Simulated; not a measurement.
## Electronic structure of IrSeS (slab) in real space

```cif
data_structure
_symmetry_space_group_name_H-M 'P 1'
_symmetry_Int_Tables_number 1
_cell_length_a 3.3303
_cell_length_b 3.3303
_cell_length_c 23.6794
_cell_angle_alpha 90.000
_cell_angle_beta 90.000
_cell_angle_gamma 120.000
_cell_volume 227.44
loop_
_atom_site_label
_atom_site_type_symbol
_atom_site_fract_x
_atom_site_fract_y
_atom_site_fract_z
_atom_site_occupancy
Ir1 Ir 0.00000 0.00000 0.26804 1
S1 S 0.33333 0.66667 0.32052 1
Se1 Se 0.33333 0.66667 0.19004 1
Ir2 Ir 0.83333 0.00000 0.55140 1
S2 S 0.50000 0.33333 0.60388 1
Se2 Se 0.50000 0.33333 0.47339 1
```

Computed without spin polarisation.

Level of theory: DFT PBE+D3(BJ), scalar-relativistic, plane waves, PAW.

In a PAW calculation such maps are meaningful between the atoms, not at the nuclei.

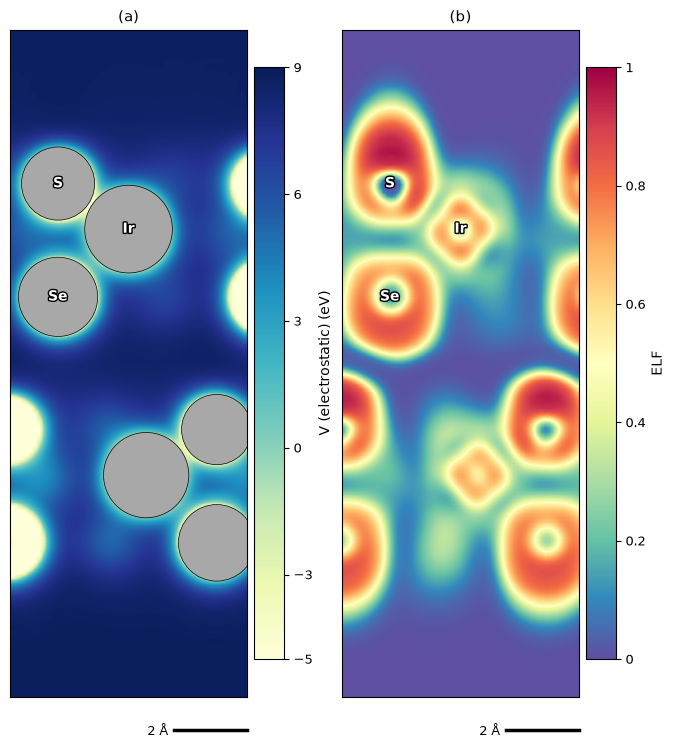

Figure 1. (a) electrostatic potential energy of an electron; (b) ELF on the (110) plane of the calculation cell, a cut from vacuum to vacuum. Grey discs cover the atomic cores in the potential map.

> What does the map show?

The section cuts through Ir, S and Se sites.
Atoms just off the plane (Ir, 0.3 Å away, S, 0.3 Å away and Se, 0.3 Å away) can leave unmarked features too.
Ir–S (2.29 Å): the ELF peaks at about 0.85 in the valence shell of S, 0.8 Å from its nucleus, and is about 0.45 at the midpoint.
Ir–Se (2.67 Å): the ELF is about 0.45 at the midpoint and 0.30 at its lowest between the atoms.
The features right at Ir lie inside the PAW spheres, where the map follows smoothed inner orbitals and isn't to be read closely.
Outside the cores the potential energy rises away from the atoms and is highest in the vacuum; its zero is arbitrary.

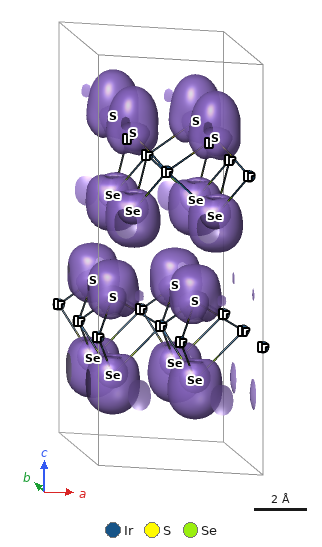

Figure 2. Isosurface of the electron localisation function at 0.7 (purple), seen slightly off an axis. Core shells and regions of very low density are left out. Sticks mark near contacts.

> What do the ELF domains correspond to?

The ELF exceeds this value in two regions wrapped around S (the valence shell of each) and two regions wrapped around Se (the valence shell of each), counted in one cell of 6 atoms. Counts are for one cell; the picture repeats the cell along the surface.

> Metal or insulator at this level of theory?

It is metallic or semimetallic at this level of theory: no gap opens.

The PBE+D3(BJ) single point behind this (6 atoms in its input) took 87 s of wall time on one thread of Arm Neoverse V1, with a peak memory of 0.77 GiB. Command: `dft run input.yaml --threads 1 --pin off --max-ram 3072MiB --backend cpu --events-out ev --progress --plain --runs-dir out`. The host was shared with other jobs. The program was a development build.
